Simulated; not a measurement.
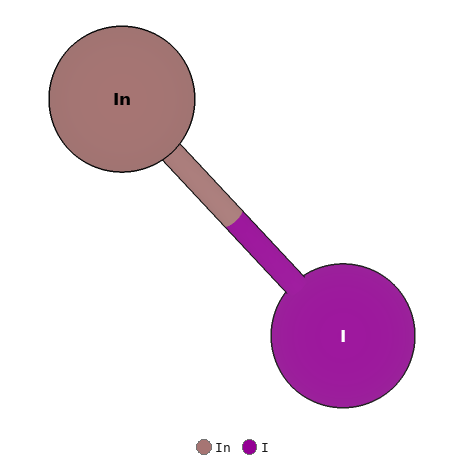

The picture shows the input geometry.

Input:

```yaml
crystal:
  periodic: [false, false, false]
  atoms:
    - {symbol: In, position_ang: [0.000000, 0.000000, 0.008980]}
    - {symbol: I, position_ang: [-0.000000, -0.000000, 2.780230]}
basis:
  gaussian: {orbitals: def2-SVP}
hamiltonian: {xc: {name: BLYP}}
md: {timestep: 0.5 fs, n_steps: 30, ensemble: nve, temperature: 300, initial_velocities: maxwell_boltzmann, seed: 493}
```

It was started with:

```sh
dft run in.yaml --threads 4 --pin off --events-out ev --progress --plain --max-ram 10444MiB
```

Result (its end):

```
mean field -13274.34540694 eV, -487.8231960305 hartree, gradient 3.1e-5 eV, S^2 0.000000; 1 other end points of the search recorded, 0 dependent functions left out
the calculation of the forces begins
reference -13274.34565343 eV, -487.8232050891 hartree; 23, 23 occupied and 29, 29 virtual orbitals, 632 factors
md step    30: t =    15.00 fs  T =   631.9 K  F+E_penalty+E_count = -13274.34540694 eV  E_kin = 0.027227 eV  conserved = -13274.31818015 eV  (25 SCF iters)
Total energy: -13274.34565343 eV, -487.8232050891 hartree
Atom 0 at     0.000000    -0.000000    -0.011093 Å, force    -0.000000    -0.000000    -0.239094 eV/Å
Atom 1 at    -0.000000    -0.000000     2.798391 Å, force     0.000000     0.000000     0.239094 eV/Å
Dipole moment:     0.000000     0.000000    -0.681010 e Å
```

The calculation finished and met its thresholds.

Run time: the run behind this (2 atoms in its input) took 12 s (wall time) on 4 threads of AMD EPYC 7R43. The host was shared, and the program was a development build.
